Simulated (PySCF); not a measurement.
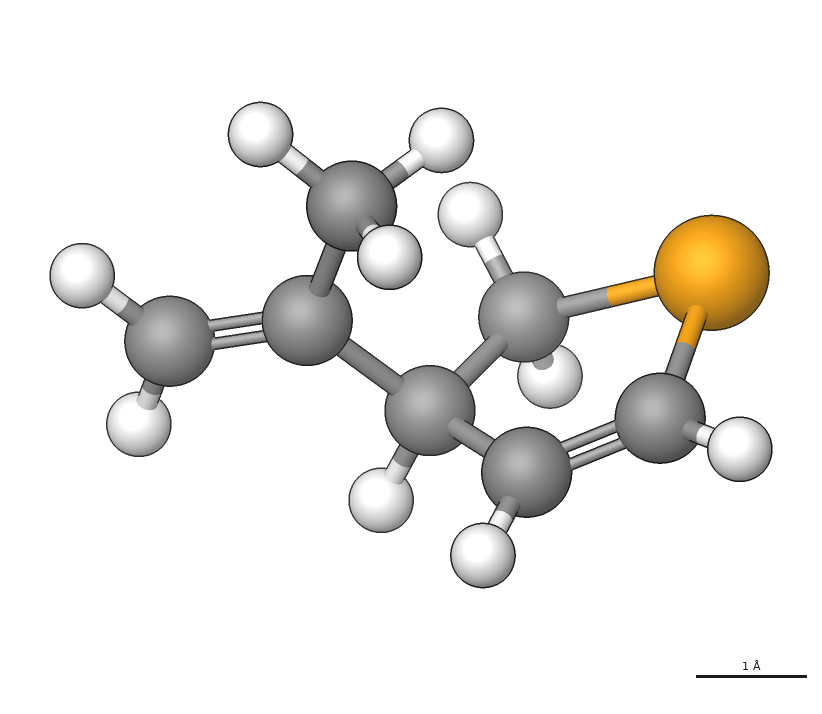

Rendered structure (ball-and-stick style). Multiple sticks mark multiple bonds (one Kekulé form). Colours: carbon grey, selenium orange, hydrogen white.

The geometry was computed by an optimisation with GFN2-xTB. No frequency run is at hand to confirm it as a minimum.

Question: What is the molecular formula?

Answer: C7H10Se, 18 atoms: 7 carbon, 10 hydrogen and 1 selenium.

Question: How many bonds of each kind are drawn?

Answer: 10 C–H, 6 C–C, 2 C–Se.

More results for the same structure follow; atom numbers are the same in all pictures, views and colours differ.

### Geometry

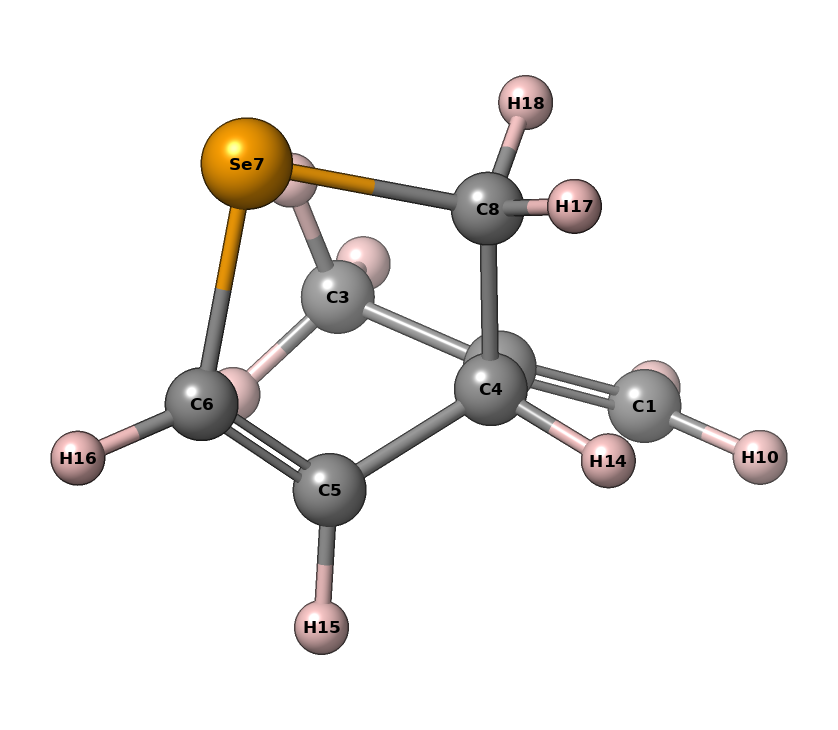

C2 lies behind C4. The molecule seen nearly along the C4–C2 bond, C4 in front. Distant atoms are faded towards the background colour. No frequency run is at hand to confirm it as a minimum.

Question: What is the torsion angle C8–C4–C2–C3? The sign is positive where the front bond must turn clockwise to cover the back bond.

Answer: −70°, synclinal (gauche).

### NMR shielding

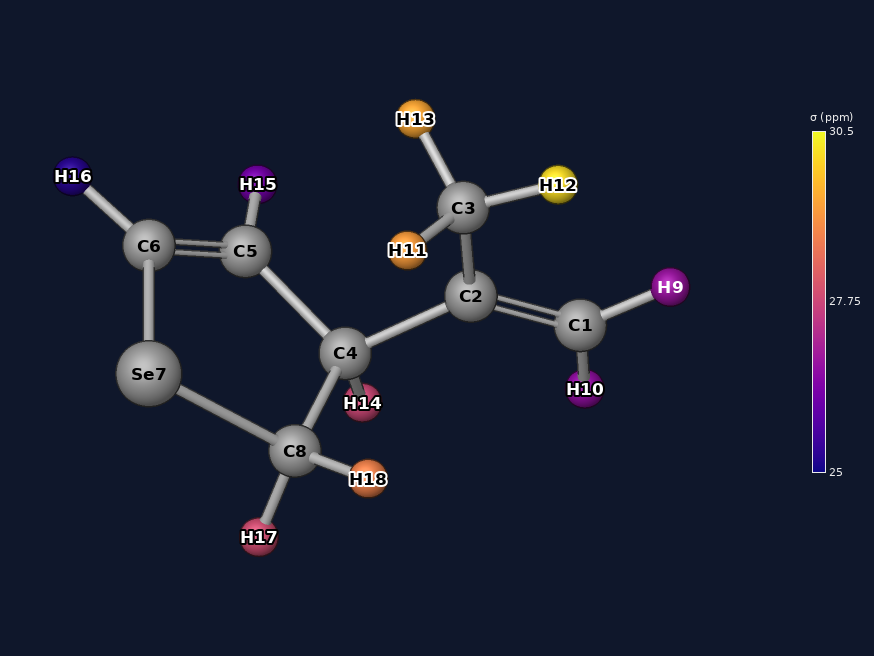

Atoms are coloured by their isotropic NMR shieldings (H only, the others grey). No frequency run is at hand to confirm it as a minimum. Properties computed with GIAO PBE0/pcSseg-1 NMR shielding, non-relativistic, gas phase (PySCF 2.14.0).

List the isotropic NMR shieldings of the H atoms.

```json
{"atom": "H9", "σ (ppm)": "26.80"}
{"atom": "H10", "σ (ppm)": "26.68"}
{"atom": "H11", "σ (ppm)": "29.24"}
{"atom": "H12", "σ (ppm)": "30.14"}
{"atom": "H13", "σ (ppm)": "29.42"}
{"atom": "H14", "σ (ppm)": "27.79"}
{"atom": "H15", "σ (ppm)": "26.24"}
{"atom": "H16", "σ (ppm)": "25.25"}
{"atom": "H17", "σ (ppm)": "27.89"}
{"atom": "H18", "σ (ppm)": "28.84"}
```

### Electronic properties

No frequency run is at hand to confirm it as a minimum. Properties computed with PBE0/pcSseg-1, gas phase (PySCF 2.14.0).

Question: What is the dipole moment?

Answer: 1.06 D.

Question: What is the HOMO–LUMO gap?

Answer: 5.70 eV.

Question: Give the HOMO energy (Kohn–Sham orbital) at this level.

Answer: −5.79 eV.

### Bond orders

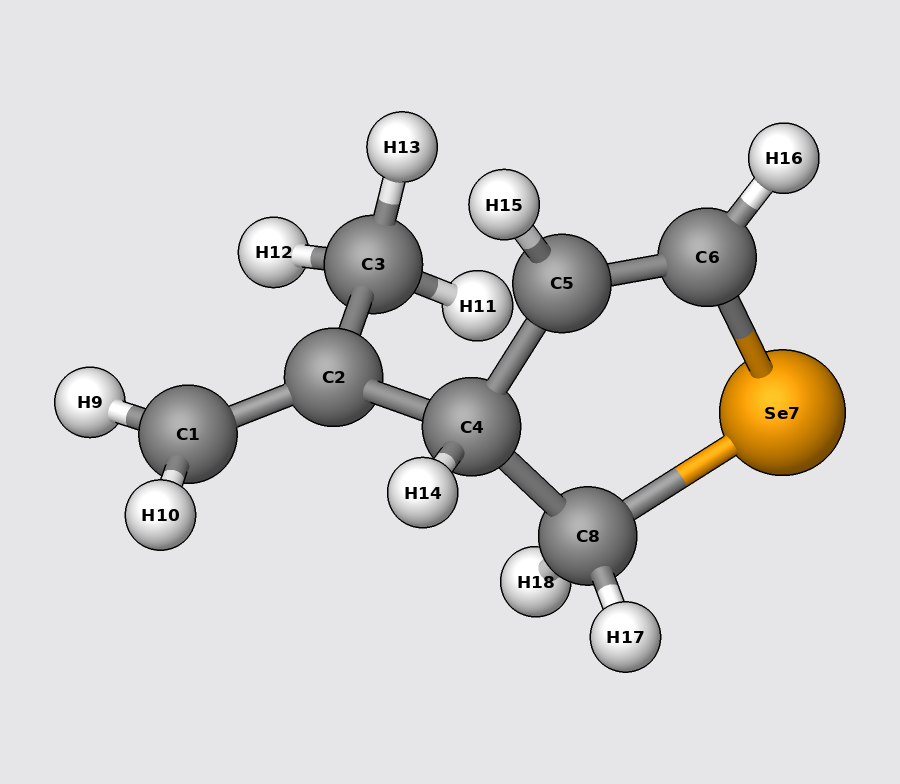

Every bond is drawn as one stick. No frequency run is at hand to confirm it as a minimum. Level of theory: PBE0/pcSseg-1 (PySCF 2.14.0).

List the Mayer bond orders of C1–C2, C2–C3, C2–C4, C4–C5, C4–C8, C5–C6, C6–Se7, Se7–C8 (bonds between heavy atoms, one of each equivalent set).

```
  bond  Mayer order  length (Å)
 C1–C2         1.99       1.323
 C2–C3         1.05       1.496
 C2–C4         0.98       1.515
 C4–C5         1.02       1.503
 C4–C8         0.98       1.539
 C5–C6         1.80       1.324
C6–Se7         1.05       1.892
Se7–C8         0.99       1.979
```

The geometry is semi-empirical. Around Se such bond lengths and angles can be off by a tenth of an ångström or more and by several degrees, and values that hang on the shape move with them.

Timing: the PBE0/pcSseg-1 NMR shielding run behind this (18 atoms in its input) took 62 s of wall time on one thread (processor not recorded).
